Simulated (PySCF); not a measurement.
# C$_{3}$H$_{5}$Cl, charge +1, doublet, SMILES `[CH2][CH+]CCl`: electronic structure

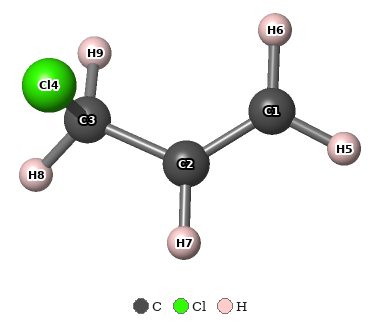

The molecule, with its atoms numbered as below. No frequency check shows the geometry to be a minimum.

Coordinates in Å:

```
C1      -1.9061    0.4777    0.1875
C2      -1.0112   -0.3071   -0.4296
C3       0.1496   -0.9560    0.2734
Cl4      1.2826    0.3872   -0.0431
H5      -2.8494    0.7269   -0.2839
H6      -1.7641    0.8744    1.1845
H7      -1.0802   -0.5132   -1.4927
H8       0.4926   -1.8708   -0.2080
H9       0.0031   -1.0861    1.3455
```

## 1. Bonding charge

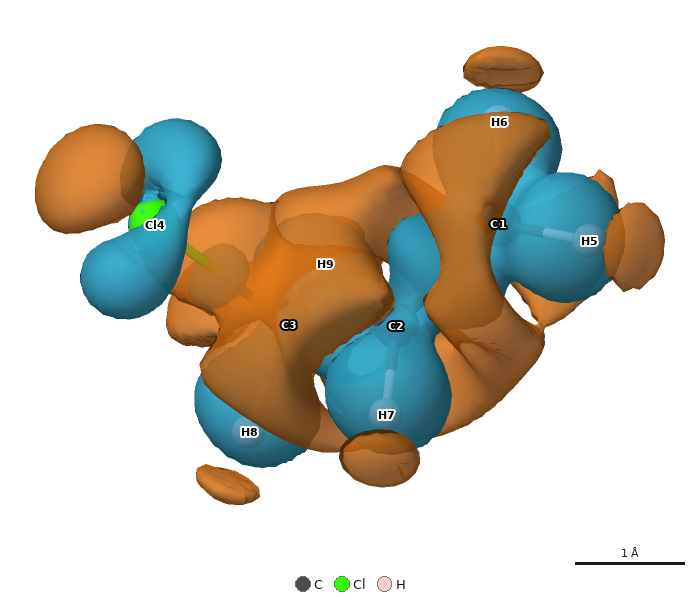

Deformation density (molecule less spherical, spin-averaged free atoms at the same positions), surfaces at ±0.06 e/Å³; light blue: gain, orange: loss.

Level of theory: B3LYP/cc-pVDZ (PySCF), at a geometry from GFN2-xTB. The stability of the open-shell solution wasn't checked. GFN2-xTB doesn't know the spin state, so this open-shell geometry is rough.

Describe the bonding that the map shows.

Answer. C2–H7: +0.77 e/Å³ at the bond critical point (bond length 1.08 Å, Mayer order 0.9). C1–H6: +0.76 e/Å³ at the bond critical point (bond length 1.08 Å, Mayer order 0.9). C3–H8: +0.76 e/Å³ at the bond critical point (bond length 1.09 Å, Mayer order 0.9). C1–H5: +0.76 e/Å³ at the bond critical point (bond length 1.08 Å, Mayer order 0.9). C3–H9: +0.76 e/Å³ at the bond critical point (bond length 1.09 Å, Mayer order 0.9). C1–C2: +0.71 e/Å³ at the bond critical point (bond length 1.34 Å, Mayer order 1.6). C2–C3: +0.47 e/Å³ at the bond critical point (bond length 1.50 Å, Mayer order 1.1). C3–Cl4: +0.11 e/Å³ at the bond critical point (bond length 1.79 Å, Mayer order 1.0). In all, 1.8 electrons gather in the regions of gain relative to the promolecule of neutral atoms (the regions of loss give up this much and the cation's charge besides). A small or negative value marks a very polar bond, one between electron-rich atoms, whose free-atom densities already overlap strongly, a long bond to a heavier atom, or a closed-shell contact such as a hydrogen bond.

Where do the Hirshfeld charges lie?

Answer. The highest Hirshfeld charge is on Cl4 (+0.22 e), the lowest on C3 (+0.03 e).

## 2. Bond critical points

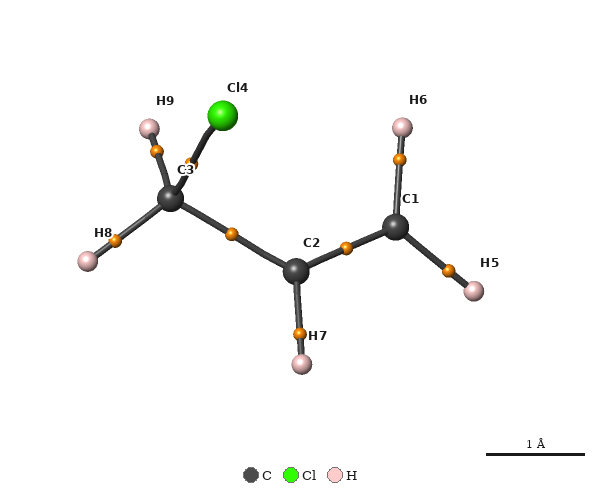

Molecular graph of the electron density (QTAIM): bond paths, bond critical points (orange), ring points (yellow, if any); weak paths are dashed.

How many critical points of each kind are there, and does the count close?

Answer. 9 nuclei, 8 bond, 0 ring and 0 cage critical points: 9 − 8 + 0 − 0 = 1, as the Poincaré–Hopf relation requires.

What does the calculation give at each kind of bond critical point?

Answer.
```
  bond  length (Å)  ρ (a.u.)  ∇²ρ (a.u.)     ε  H (a.u.)
 C1–C2       1.341     0.343       −0.96  0.14    −0.357
 C2–H7       1.085     0.288       −1.19  0.02    −0.325
 C1–H6       1.082     0.287       −1.19  0.01    −0.324
 C1–H5       1.084     0.286       −1.19  0.01    −0.324
 C3–H8       1.089     0.285       −1.16  0.01    −0.319
 C3–H9       1.090     0.285       −1.15  0.02    −0.317
 C2–C3       1.504     0.254       −0.57  0.01    −0.206
C3–Cl4       1.786     0.177       −0.20  0.02    −0.121
```

What kind of interaction is C1–C2?

Answer. Shared-shell (covalent): ρ = 0.343, ∇²ρ = −0.96, H = −0.357 a.u.

## 3. Electrostatic potential

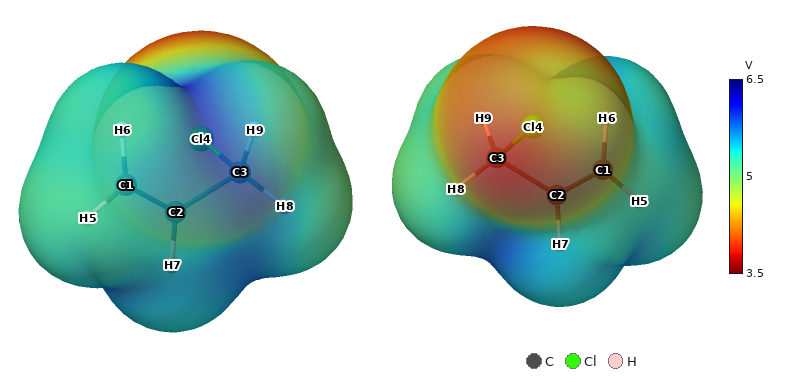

Electrostatic potential on the surface of electron density 0.001 a.u. (back view left, front view right).

Where are the extremes of the potential on the surface?

Answer. Highest: 6.05 V, 1.5 Å from H6. Further maxima include 5.22 V, 1.6 Å from H9. Lowest: 3.87 V, 2.1 Å from Cl4. Further minima include 4.99 V, 1.3 Å from H8; 5.14 V, 1.3 Å from H5. The surface is sampled at points, so like sites can differ by a few per cent and only the strongest of them is named.

## 4. Spin density

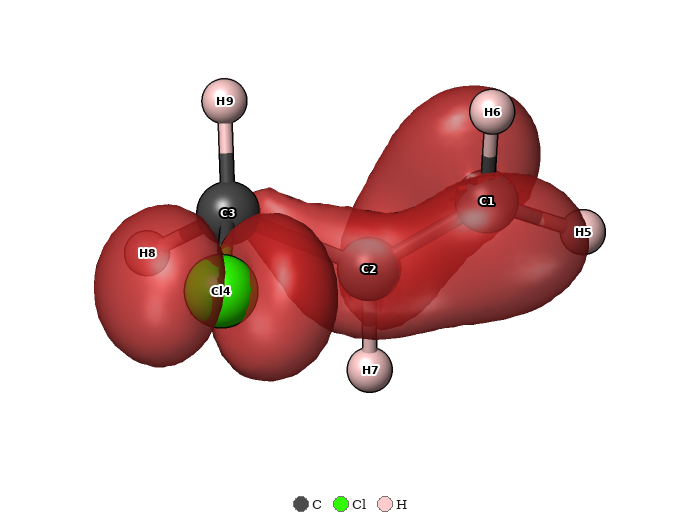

Spin density ρα − ρβ at ±0.03 e/Å³ (red: excess α, blue: excess β).

How is the spin shared among the atoms?

Answer. Hirshfeld spin populations: C1 +0.37, Cl4 +0.33 and C2 +0.22. ⟨S²⟩ = 0.76, against 0.75 for a pure state.

Time and hardware: the PySCF run behind this (9 atoms in its input) took 24 s of wall time on one thread of Arm Neoverse V1. The host was shared with other jobs, which can slow a run.
